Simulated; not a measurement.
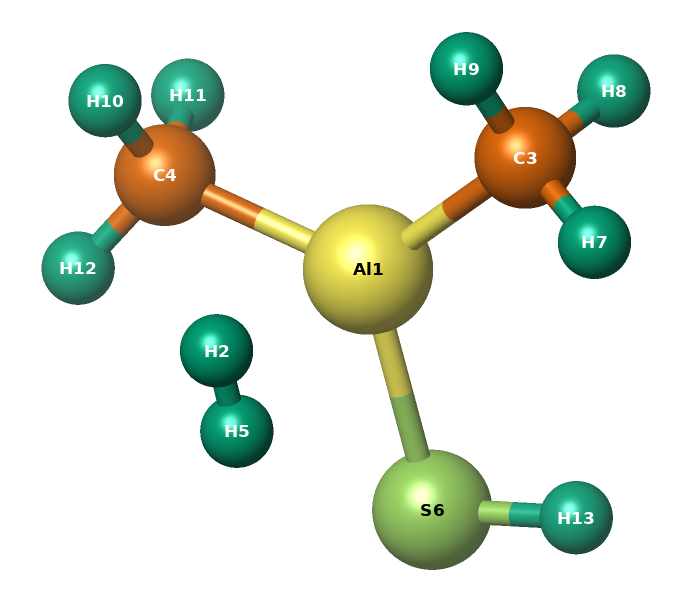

The atoms are numbered. The computed structure is the end point of a PBE0-D4/def2-TZVP optimisation.

Estimate the angles C3–Al1–C4, C3–Al1–S6, C4–Al1–S6, Al1–C3–H7, Al1–C3–H8, Al1–C3–H9, Al1–C4–H10, Al1–C4–H11, Al1–C4–H12, Al1–S6–H13.

```
     angle  degrees
 C3–Al1–C4    125.0
 C3–Al1–S6    118.9
 C4–Al1–S6    115.8
 Al1–C3–H7    112.3
 Al1–C3–H8    110.3
 Al1–C3–H9    111.9
Al1–C4–H10    111.9
Al1–C4–H11    110.4
Al1–C4–H12    112.2
Al1–S6–H13     94.2
```

Cost: the PBE0-D4/def2-TZVP run behind this (13 atoms in its input) took 54 s of wall time on 4 threads of Arm Neoverse V1. The host was shared with other jobs. The program was a development build.
